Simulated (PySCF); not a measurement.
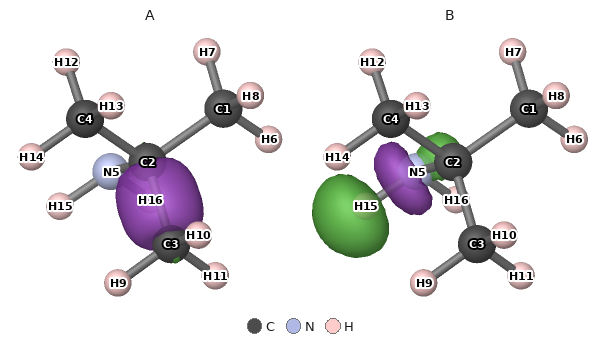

Figure. C$_{4}$H$_{11}$N, SMILES `CC(C)(C)N`. Intrinsic bond orbitals (IBO), occupied and valence-virtual; each surface holds about 70 % of the orbital's density. Energies are diagonal elements of the Fock matrix.

PySCF calculation, BLYP/6-31G*, gas phase; geometry: GFN2-xTB. No frequency check shows the geometry to be a minimum.

The calculation's input:

```python
import numpy as np
from pyscf import gto, scf, dft, lo
from pyscf.data.elements import chemcore

def solve(mol, dm0=None, hcore=None):
    mf = (dft.UKS if mol.spin else dft.RKS)(mol, xc='blyp')
    mf.grids.level = 3
    mf = mf.density_fit(auxbasis='def2-universal-jkfit')
    mf.conv_tol, mf.max_cycle = 1e-8, 80
    if hcore is not None:
        mf.get_hcore = lambda *args: hcore
    mf.kernel(dm0)
    if not mf.converged:
        mf = mf.newton().run(mf.mo_coeff, mf.mo_occ, max_cycle=30)
    assert mf.converged, 'SCF not converged'
    return mf

mol = gto.M(atom='''
C     -1.25251    -0.79355     0.36734
C      0.00002    -0.00403    -0.01948
C     -0.00100     1.35600     0.69918
C      1.25356    -0.79189     0.36737
N     -0.00006     0.13504    -1.47256
H     -2.14944    -0.23247     0.11327
H     -1.27187    -1.73525    -0.17395
H     -1.26203    -0.99715     1.43471
H      0.88231     1.93173     0.42554
H     -0.00057     1.21960     1.77771
H     -0.88486     1.93056     0.42552
H      1.27418    -1.73357    -0.17391
H      1.26332    -0.99549     1.43474
H      2.14976    -0.22963     0.11333
H      0.81942     0.64917    -1.77776
H     -0.82021     0.64809    -1.77778
''', basis='6-31g*', charge=0, spin=0, verbose=4)
mf = solve(mol)
occ_all = mf.mo_coeff[:, mf.mo_occ > 0]
occ = occ_all[:, chemcore(mol):]
loc = lo.ibo.ibo(mol, occ, iaos=lo.iao.iao(mol, occ_all))
fock, s = mf.get_fock(), mf.get_ovlp()
ortho = lo.orth_ao(mol, 'meta_lowdin')
ortho = lo.vec_lowdin(lo.iao.iao(mol, occ_all), s)
labels = lo.iao.reference_mol(mol).ao_labels(fmt=None)
vir = lo.vvo.livvo(mol, occ_all, mf.mo_coeff[:, mf.mo_occ == 0])
both = np.hstack([loc, vir])
p = (ortho.T @ s @ both) ** 2
pop = np.array([p[[l[0] == a for l in labels]].sum(0) for a in range(mol.natm)])
spd = np.array([[p[[l[0] == a and l[2][-1] == k for l in labels]].sum(0) for k in 'spd'] for a in range(mol.natm)])
eps = np.einsum('pi,pq,qi->i', both, fock, both)
for i in np.argsort(eps):
    top = np.argsort(-pop[:, i])[:3]
    print('%3d %s %9.4f Eh ' % (i + 1, 'occ' if i < loc.shape[1] else 'vir', eps[i]), '  '.join('%s%d %.3f' % (mol.atom_symbol(a), a + 1, pop[a, i]) for a in top))
np.savez('result.npz', c=both, nocc=loc.shape[1], pop=pop, spd=spd, eps=eps, e=mf.e_tot)
```

Launched as:

```sh
OMP_NUM_THREADS=1 python input.py
```

The run took 21 s on 1 thread of Intel(R) Xeon(R) Platinum 8259CL CPU @ 2.50GHz (Skylake/Cascade Lake), on a shared host, peak memory 0.42 GiB.

**What does each orbital represent in a Lewis picture?**

By panel:
- A: σ bond C3–C2 (C3 51 %, C2 48 %; −11.8 eV)
- B: σ* orbital H15–N5 (H15 61 %, N5 38 %; 7.6 eV)
